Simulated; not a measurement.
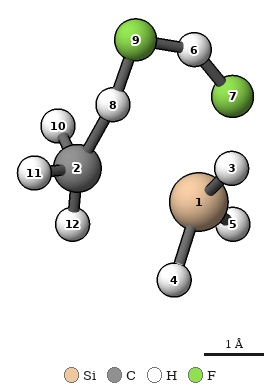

Starting structure of CH$_{8}$F$_{2}$Si. A ball-and-stick model, seen face on.

The reaction that was planned forms Si1–F7, H6–F9, C2–H8 and breaks Si1–C2, H6–F7, H8–F9 (atoms numbered from 1 in input order).

All numbers below come from RKS PBE0-D4/def2-SVP.

Input file:
```yaml
crystal:
  periodic: [false, false, false]
  atoms:
    - {symbol: Si, position_ang: [-0.790500, -0.477000, -0.776400]}
    - {symbol: C, position_ang: [-0.084000, 0.021500, 1.217700]}
    - {symbol: H, position_ang: [0.203400, -1.166800, -1.595200]}
    - {symbol: H, position_ang: [-1.527500, -1.667900, -0.262800]}
    - {symbol: H, position_ang: [-1.884700, 0.425400, -1.086000]}
    - {symbol: H, position_ang: [1.337300, 0.973800, -1.058000]}
    - {symbol: F, position_ang: [0.226500, 1.099400, -1.483200]}
    - {symbol: H, position_ang: [1.020800, 0.102400, 0.371300]}
    - {symbol: F, position_ang: [2.012700, 0.464800, -0.209800]}
    - {symbol: H, position_ang: [0.192200, 1.023300, 1.555400]}
    - {symbol: H, position_ang: [0.418800, -0.740800, 1.813300]}
    - {symbol: H, position_ang: [-1.124900, -0.058200, 1.513700]}
basis:
  gaussian: {orbitals: def2-SVP}
hamiltonian: {xc: pbe0, dispersion: d4}
relax: {f_tol: 0.08, max_steps: 120, escape_saddle: false, constraints: [{distance: [0, 6]}, {distance: [5, 8]}, {distance: [1, 7]}, {distance: [0, 1]}, {distance: [5, 6]}, {distance: [7, 8]}]}
```

> Predict the outcome.

The optimiser took 8 steps. The atom that moves furthest after the best rigid fit is H12 (0.51 Å). By element the largest moves are H 0.51 Å, F 0.30 Å, Si 0.06 Å, C 0.05 Å. Some distances before and after: Si1–H8 2.221 → 2.166 Å, Si1–H5 1.452 → 1.486 Å, Si1–H3 1.461 → 1.487 Å, C2–H12 1.085 → 1.107 Å. Among the angles between lasting bonds that change: H8–C2–H12 158.4° → 139.7°, H8–C2–H11 90.4° → 107.0°, H3–Si1–H5 133.4° → 120.1°. The run took of the order of 40 core-seconds on a shared host.

Final geometry:

```xyz
12

Si   -0.7343   -0.5076   -0.7664
C    -0.0449    0.0531    1.2172
H     0.1696   -1.0637   -1.8073
H    -1.2486   -1.7577   -0.0917
H    -1.9887    0.1843   -1.1621
H     1.2373    0.9722   -0.9477
F     0.1124    1.2442   -1.2492
H     1.0420    0.0421    0.3442
F     2.0220    0.3597   -0.2815
H     0.4817    0.9269    1.6384
H     0.0554   -0.8268    1.8638
H    -1.1038    0.3732    1.2425
```

After the run, drawn alike:

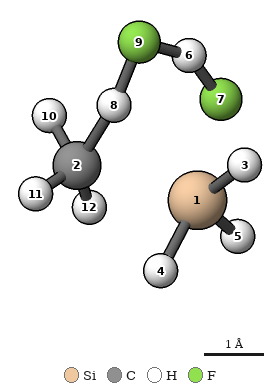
